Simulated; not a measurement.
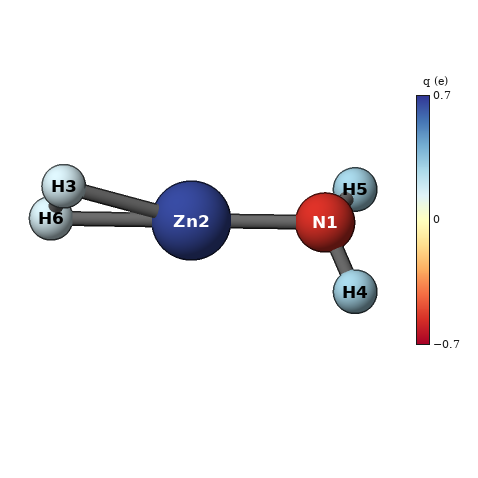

Atoms are coloured by their Mulliken charges. The species has charge +1 and is a spin singlet. The geometry was computed by an optimisation with PBE0-D4/def2-TZVP. No frequency run is at hand to confirm it as a minimum. Properties computed with RKS PBE0-D4/def2-TZVP.

**Which atom carries the highest charge (most positive or least negative)?**

Zn2 (0.65 e).

**And the lowest?**

N1 (−0.56 e).

List the Mulliken charges.

| atom | value (e) |
| --- | --- |
| N1 | −0.56 |
| Zn2 | 0.65 |
| H3 | 0.16 |
| H4 | 0.29 |
| H5 | 0.29 |
| H6 | 0.16 |

Mulliken values depend strongly on the basis set and can even reverse the polarity of a bond.

The PBE0-D4/def2-TZVP run behind this (6 atoms in its input) needed 7.5 s of wall time on 2 threads of AMD EPYC 9R14. The host was shared with other jobs. The program was a development build.
